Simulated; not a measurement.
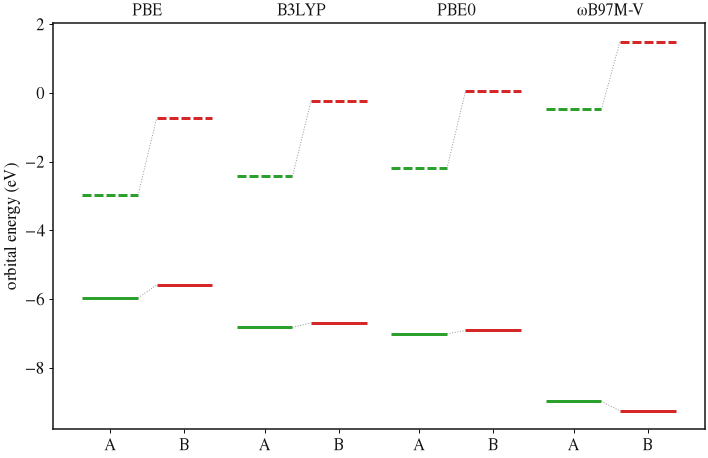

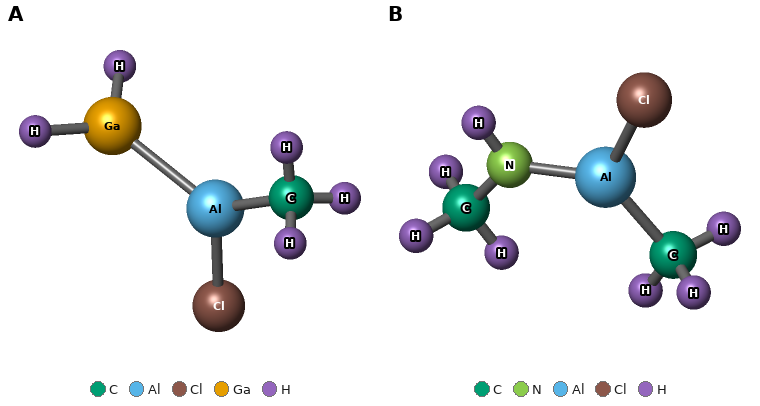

One change: A, CH₅AlClGa (SMILES [CH3][Al]([Cl])[GaH2]), becomes B, C₂H₇AlClN (SMILES C[NH][Al]([CH3])[Cl]). GaH₂ on Al is replaced by CH₄N (bound through N). HOMO (solid) and LUMO (dashed) computed in def2-TZVPP at PBE0-D4/def2-TZVP geometries, both minima by their frequencies, gas phase. Empty levels above zero depend strongly on the basis.

**What does the change do to HOMO and LUMO?**

PBE: the HOMO rises by 0.37 eV, the LUMO rises by 2.24 eV, and the separation goes from 2.99 to 4.85 eV. B3LYP: the HOMO rises by 0.13 eV, the LUMO rises by 2.19 eV, and the separation goes from 4.39 to 6.46 eV. PBE0: the HOMO rises by 0.10 eV, the LUMO rises by 2.24 eV, and the separation goes from 4.81 to 6.96 eV. ωB97M-V: the HOMO falls by 0.28 eV, the LUMO rises by 1.97 eV, and the separation goes from 8.50 to 10.74 eV.

**Do the functionals agree on the effect?**

Not on every direction; the HOMO shift lies between −0.28 and 0.37 eV and the LUMO shift between 1.97 and 2.24 eV, while the separations themselves differ by up to 5.9 eV between functionals.

Known limits of this run: one conformer of each flexible molecule.
